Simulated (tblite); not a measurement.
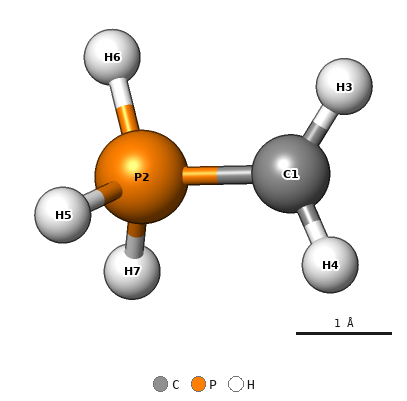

Figure 1. The structure as given in the input (ball-and-stick view, seen at a tilt; atoms are numbered from 1 in the order of the input).

# Geometry relaxation of CH$_{5}$P (part 1 of 2)

- system: CH$_{5}$P, SMILES C=[PH3]
- method: GFN2-xTB geometry optimisation, gas phase (tblite 0.8.0)

## Input
```
{"job": {"kind": "relax", "xc": "GFN2-xTB", "basis": "xTB"}, "charge": 0, "multiplicity": 1}
C      0.985700    -0.096200    -0.001900
P     -0.665400     0.109200    -0.017100
H      1.672700     0.738600    -0.005800
H      1.315400    -1.117700    -0.005600
H     -1.167200    -0.357500     1.237300
H     -0.931700     1.452100    -0.252400
H     -1.202800    -0.718700    -1.008700
```

The first line tells a small driver script what to run in tblite; the rest is the geometry in Å.

Launched with:
```bash
OMP_NUM_THREADS=1 python <driver script> task.json out
```

## Log
```
step      E/eV     max force
  0    -193.21194    2.481
  1    -193.32598    1.369
  2    -193.46200    1.400
  3    -193.56434    1.526
  4    -193.67854    1.005
  5    -193.71543    0.656
  6    -193.73963    0.610
  7    -193.76980    0.839
  8    -193.81222    1.038
  9    -193.85159    0.788
 10    -193.89414    0.464
 11    -193.90105    0.363
 12    -193.91142    0.277
 13    -193.92886    0.261
 14    -193.93164    0.193
 15    -193.93534    0.164
 16    -193.93823    0.193
 17    -193.94308    0.260
 18    -193.94816    0.300
 19    -193.95318    0.235
 20    -193.95672    0.148
 21    -193.95897    0.170
 22    -193.96035    0.139
 23    -193.96140    0.113
 24    -193.96248    0.120
 25    -193.96375    0.099
 26    -193.96478    0.091
 27    -193.96533    0.052
 28    -193.96564    0.060
 29    -193.96600    0.067
 30    -193.96654    0.072
 31    -193.96705    0.066
 32    -193.96730    0.032
 33    -193.96738    0.022
 34    -193.96742    0.023
 35    -193.96748    0.022
 36    -193.96751    0.013
 37    -193.96752    0.004
```

## Trajectory as extended XYZ (Å, eV, eV/Å), 38 frames, from step=0 to step=37
```
7
Properties=species:S:1:pos:R:3:forces:R:3 step=0 energy=-193.21194
C     0.9857   -0.0962   -0.0019    0.3590   0.5810  -0.3060
P    -0.6654    0.1092   -0.0171    2.4770   0.0110   0.1360
H     1.6727    0.7386   -0.0058   -0.3140  -0.4720   0.0010
H     1.3154   -1.1177   -0.0056    0.2170   0.1260   0.0450
H    -1.1672   -0.3575    1.2373   -1.2130   0.2290  -0.5230
H    -0.9317    1.4521   -0.2524   -0.5590  -0.6090   0.2690
H    -1.2028   -0.7187   -1.0087   -0.9670   0.1350   0.3770
7
Properties=species:S:1:pos:R:3:forces:R:3 step=1 energy=-193.32598
C     0.9908   -0.0879   -0.0063    1.3200  -0.1910  -0.3070
P    -0.6300    0.1094   -0.0151    0.5440  -0.0110   0.0740
H     1.6682    0.7319   -0.0058    0.1130  -0.0210   0.0110
H     1.3185   -1.1159   -0.0049    0.2180   0.2510   0.0580
H    -1.1845   -0.3542    1.2298   -1.0020   0.2710  -0.5900
H    -0.9397    1.4434   -0.2486   -0.4610  -0.5660   0.2590
H    -1.2166   -0.7167   -1.0033   -0.7320   0.2670   0.4950
7
Properties=species:S:1:pos:R:3:forces:R:3 step=2 energy=-193.46200
C     1.0312   -0.0854   -0.0186    0.5100  -0.8140  -0.3430
P    -0.5825    0.1092   -0.0113   -0.8330  -0.2920   0.0530
H     1.6671    0.7250   -0.0055    1.0250   0.9520   0.0590
H     1.3272   -1.1075   -0.0028    0.4950  -0.2180   0.0740
H    -1.2277   -0.3439    1.2070   -0.5890   0.3270  -0.6110
H    -0.9596    1.4200   -0.2380   -0.2960  -0.3700   0.2000
H    -1.2492   -0.7077   -0.9849   -0.3130   0.4140   0.5670
7
Properties=species:S:1:pos:R:3:forces:R:3 step=3 energy=-193.56434
C     1.0623   -0.0945   -0.0341    0.3790  -0.1690  -0.4160
P    -0.5524    0.1033   -0.0072   -1.4780  -0.3760   0.0620
H     1.6841    0.7364   -0.0041    0.8500   0.6750   0.1160
H     1.3433   -1.1070    0.0001    0.6880  -0.6360   0.1000
H    -1.2710   -0.3304    1.1793   -0.2810   0.3240  -0.4990
H    -0.9800    1.3961   -0.2266   -0.1360  -0.2330   0.1430
H    -1.2798   -0.6940   -0.9616   -0.0230   0.4150   0.4940
7
Properties=species:S:1:pos:R:3:forces:R:3 step=4 energy=-193.67854
C     1.1102   -0.0985   -0.0648   -0.5070  -0.1010  -0.5230
P    -0.5310    0.0878    0.0004   -0.9430  -0.3350   0.0870
H     1.7180    0.7576    0.0004    0.4930   0.2290   0.2160
H     1.3807   -1.1222    0.0063    0.6280  -0.2470   0.1300
H    -1.3371   -0.3053    1.1318    0.0280   0.2310  -0.1650
H    -1.0110    1.3581   -0.2079    0.0400  -0.0210   0.0440
H    -1.3231   -0.6677   -0.9204    0.2610   0.2440   0.2110
7
Properties=species:S:1:pos:R:3:forces:R:3 step=5 energy=-193.71543
C     1.1139   -0.1016   -0.0827   -0.3540   0.0970  -0.5440
P    -0.5369    0.0779    0.0042   -0.3900  -0.1330   0.1110
H     1.7354    0.7667    0.0055    0.0240  -0.2920   0.2320
H     1.4017   -1.1293    0.0103    0.4730   0.0820   0.1260
H    -1.3562   -0.2943    1.1156   -0.0220   0.1550   0.0490
H    -1.0195    1.3467   -0.2018    0.0710   0.0190   0.0140
H    -1.3317   -0.6563   -0.9053    0.1970   0.0720   0.0130
7
Properties=species:S:1:pos:R:3:forces:R:3 step=6 energy=-193.73963
C     1.1098   -0.1022   -0.1042   -0.2010   0.0240  -0.5660
P    -0.5476    0.0700    0.0086    0.1670   0.0610   0.1340
H     1.7455    0.7657    0.0131   -0.2520  -0.4940   0.2530
H     1.4231   -1.1307    0.0152    0.2740   0.3670   0.1060
H    -1.3681   -0.2849    1.1075   -0.1360   0.0890   0.2270
H    -1.0230    1.3404   -0.1979    0.0680   0.0420  -0.0050
H    -1.3330   -0.6485   -0.8965    0.0800  -0.0890  -0.1500
7
Properties=species:S:1:pos:R:3:forces:R:3 step=7 energy=-193.76980
C     1.1026   -0.1046   -0.1420    0.1190  -0.0380  -0.5590
P    -0.5580    0.0616    0.0168    0.5610   0.2110   0.1590
H     1.7542    0.7566    0.0275   -0.5200  -0.6040   0.2620
H     1.4546   -1.1251    0.0232    0.0130   0.5610   0.0620
H    -1.3865   -0.2713    1.1016   -0.2380   0.0310   0.3910
H    -1.0264    1.3331   -0.1931    0.0780   0.0740  -0.0300
H    -1.3338   -0.6406   -0.8883   -0.0120  -0.2350  -0.2850
7
Properties=species:S:1:pos:R:3:forces:R:3 step=8 energy=-193.81222
C     1.0921   -0.1101   -0.2164    0.6250  -0.1210  -0.2760
P    -0.5708    0.0507    0.0336    0.9080   0.2680   0.1340
H     1.7597    0.7313    0.0572   -0.8300  -0.6020   0.1600
H     1.5075   -1.1062    0.0377   -0.4220   0.7060  -0.1090
H    -1.4195   -0.2479    1.1002   -0.2990  -0.0200   0.5160
H    -1.0294    1.3237   -0.1861    0.0980   0.1130  -0.0660
H    -1.3329   -0.6317   -0.8804   -0.0800  -0.3440  -0.3600
7
Properties=species:S:1:pos:R:3:forces:R:3 step=9 energy=-193.85159
C     1.0888   -0.1130   -0.2445    0.5570  -0.1020  -0.1700
P    -0.5718    0.0507    0.0407    0.7590   0.1480   0.0320
H     1.7480    0.7122    0.0701   -0.6990  -0.3350   0.1420
H     1.5185   -1.0895    0.0410   -0.4540   0.4670  -0.1470
H    -1.4261   -0.2421    1.1123   -0.2340   0.0050   0.3890
H    -1.0245    1.3270   -0.1868    0.1010   0.0610  -0.0540
H    -1.3263   -0.6355   -0.8870   -0.0310  -0.2450  -0.1910
7
Properties=species:S:1:pos:R:3:forces:R:3 step=10 energy=-193.89414
C     1.0920   -0.1169   -0.2694   -0.0300   0.0190  -0.3300
P    -0.5610    0.0550    0.0457    0.0820  -0.0980  -0.0880
H     1.7153    0.6856    0.0852   -0.1240   0.3470   0.2820
H     1.5116   -1.0632    0.0387   -0.1690  -0.2810  -0.0420
H    -1.4265   -0.2398    1.1397    0.0010   0.0950   0.0230
H    -1.0121    1.3372   -0.1918    0.1250  -0.0820  -0.0160
H    -1.3127   -0.6480   -0.9023    0.1150   0.0000   0.1710
7
Properties=species:S:1:pos:R:3:forces:R:3 step=11 energy=-193.90105
C     1.0948   -0.1187   -0.2939    0.1140   0.0640  -0.0780
P    -0.5575    0.0512    0.0489   -0.0220  -0.0970  -0.0730
H     1.7111    0.6830    0.0974   -0.2170   0.2350   0.1720
H     1.5198   -1.0601    0.0405   -0.2340  -0.2030  -0.1270
H    -1.4380   -0.2319    1.1407    0.0960   0.0910  -0.0200
H    -1.0113    1.3329   -0.1901    0.1440  -0.0790  -0.0310
H    -1.3123   -0.6465   -0.8976    0.1180  -0.0100   0.1570
7
Properties=species:S:1:pos:R:3:forces:R:3 step=12 energy=-193.91142
C     1.0984   -0.1181   -0.3038    0.0960   0.0960   0.0080
P    -0.5532    0.0490    0.0472   -0.1080  -0.0710   0.0010
H     1.7001    0.6884    0.1068   -0.1860   0.1440   0.1350
H     1.5116   -1.0635    0.0372   -0.1750  -0.1580  -0.1450
H    -1.4374   -0.2284    1.1444    0.1540   0.0990  -0.0810
H    -1.0054    1.3312   -0.1915    0.1340  -0.0780  -0.0390
H    -1.3074   -0.6487   -0.8944    0.0840  -0.0320   0.1210
7
Properties=species:S:1:pos:R:3:forces:R:3 step=13 energy=-193.92886
C     1.1035   -0.1131   -0.3165   -0.0150   0.1110   0.1200
P    -0.5471    0.0453    0.0411   -0.0910   0.0100   0.1370
H     1.6667    0.7076    0.1300   -0.0550  -0.0950   0.0870
H     1.4778   -1.0782    0.0234    0.0150   0.0180  -0.1520
H    -1.4202   -0.2228    1.1553    0.1650   0.1100  -0.1700
H    -0.9843    1.3300   -0.1987    0.0450  -0.0550  -0.0460
H    -1.2898   -0.6590   -0.8887   -0.0650  -0.0990   0.0230
7
Properties=species:S:1:pos:R:3:forces:R:3 step=14 energy=-193.93164
C     1.1025   -0.1108   -0.3147   -0.0510   0.0680   0.0880
P    -0.5478    0.0455    0.0413   -0.0290   0.0050   0.0770
H     1.6601    0.7104    0.1346   -0.0050  -0.0960   0.1080
H     1.4702   -1.0810    0.0185    0.0480   0.0490  -0.1410
H    -1.4123   -0.2215    1.1558    0.1040   0.1010  -0.1280
H    -0.9792    1.3302   -0.2012    0.0120  -0.0360  -0.0410
H    -1.2867   -0.6630   -0.8884   -0.0790  -0.0910   0.0360
7
Properties=species:S:1:pos:R:3:forces:R:3 step=15 energy=-193.93534
C     1.1002   -0.1069   -0.3138   -0.0640   0.0160   0.0630
P    -0.5492    0.0451    0.0434    0.0610  -0.0090  -0.0830
H     1.6513    0.7113    0.1451    0.0490  -0.0820   0.1240
H     1.4633   -1.0826    0.0091    0.0770   0.0700  -0.1270
H    -1.4018   -0.2162    1.1537   -0.0130   0.0700  -0.0090
H    -0.9726    1.3291   -0.2052   -0.0320   0.0000  -0.0370
H    -1.2846   -0.6700   -0.8864   -0.0780  -0.0650   0.0700
7
Properties=species:S:1:pos:R:3:forces:R:3 step=16 energy=-193.93823
C     1.0989   -0.1038   -0.3142   -0.0320  -0.0060   0.0460
P    -0.5491    0.0440    0.0444    0.0680  -0.0090  -0.1800
H     1.6465    0.7094    0.1560    0.0730  -0.0600   0.1230
H     1.4623   -1.0818   -0.0002    0.0870   0.0520  -0.1170
H    -1.3967   -0.2093    1.1503   -0.0840   0.0390   0.0900
H    -0.9692    1.3269   -0.2082   -0.0520   0.0310  -0.0420
H    -1.2859   -0.6757   -0.8823   -0.0600  -0.0480   0.0810
7
Properties=species:S:1:pos:R:3:forces:R:3 step=17 energy=-193.94308
C     1.0977   -0.0984   -0.3163    0.0510  -0.0110   0.0350
P    -0.5481    0.0415    0.0435    0.0200   0.0020  -0.2440
H     1.6406    0.7033    0.1780    0.0870  -0.0210   0.1010
H     1.4655   -1.0782   -0.0183    0.0870  -0.0070  -0.1050
H    -1.3927   -0.1952    1.1451   -0.1500  -0.0070   0.2120
H    -0.9655    1.3225   -0.2137   -0.0690   0.0770  -0.0620
H    -1.2909   -0.6857   -0.8724   -0.0270  -0.0330   0.0640
7
Properties=species:S:1:pos:R:3:forces:R:3 step=18 energy=-193.94816
C     1.0980   -0.0925   -0.3184    0.1260  -0.0030   0.0300
P    -0.5469    0.0387    0.0393   -0.0570   0.0190  -0.1830
H     1.6366    0.6946    0.2040    0.0810   0.0190   0.0670
H     1.4728   -1.0735   -0.0402    0.0710  -0.0750  -0.0970
H    -1.3922   -0.1791    1.1424   -0.1530  -0.0380   0.2550
H    -0.9636    1.3187   -0.2208   -0.0730   0.1060  -0.0890
H    -1.2981   -0.6972   -0.8605    0.0040  -0.0280   0.0170
7
Properties=species:S:1:pos:R:3:forces:R:3 step=19 energy=-193.95318
C     1.0996   -0.0858   -0.3184    0.1470  -0.0020   0.0250
P    -0.5471    0.0367    0.0323   -0.1040   0.0410  -0.0220
H     1.6344    0.6848    0.2325    0.0620   0.0500   0.0330
H     1.4824   -1.0696   -0.0658    0.0370  -0.1160  -0.0900
H    -1.3935   -0.1629    1.1440   -0.1020  -0.0490   0.2060
H    -0.9632    1.3171   -0.2304   -0.0710   0.1000  -0.1130
H    -1.3059   -0.7104   -0.8482    0.0310  -0.0240  -0.0400
7
Properties=species:S:1:pos:R:3:forces:R:3 step=20 energy=-193.95672
C     1.1016   -0.0808   -0.3153    0.0900  -0.0170   0.0100
P    -0.5489    0.0366    0.0264   -0.0750   0.0520   0.1160
H     1.6342    0.6784    0.2533    0.0460   0.0570   0.0170
H     1.4891   -1.0689   -0.0869    0.0000  -0.1030  -0.0770
H    -1.3945   -0.1530    1.1497   -0.0460  -0.0390   0.1070
H    -0.9641    1.3189   -0.2403   -0.0670   0.0560  -0.1130
H    -1.3108   -0.7214   -0.8410    0.0520  -0.0060  -0.0610
7
Properties=species:S:1:pos:R:3:forces:R:3 step=21 energy=-193.95897
C     1.1030   -0.0784   -0.3112    0.0050  -0.0160   0.0020
P    -0.5511    0.0381    0.0241   -0.0090   0.0420   0.1650
H     1.6351    0.6762    0.2648    0.0340   0.0320   0.0070
H     1.4915   -1.0709   -0.1006   -0.0240  -0.0600  -0.0600
H    -1.3946   -0.1494    1.1567   -0.0140  -0.0180   0.0170
H    -0.9657    1.3223   -0.2487   -0.0610  -0.0020  -0.0910
H    -1.3116   -0.7282   -0.8391    0.0690   0.0220  -0.0410
```

Run time: the GFN2-xTB geometry optimisation behind this (7 atoms in its input) needed 0.14 s (wall time) on one thread of Arm Neoverse N1. The host was shared with other jobs, which can slow a run.
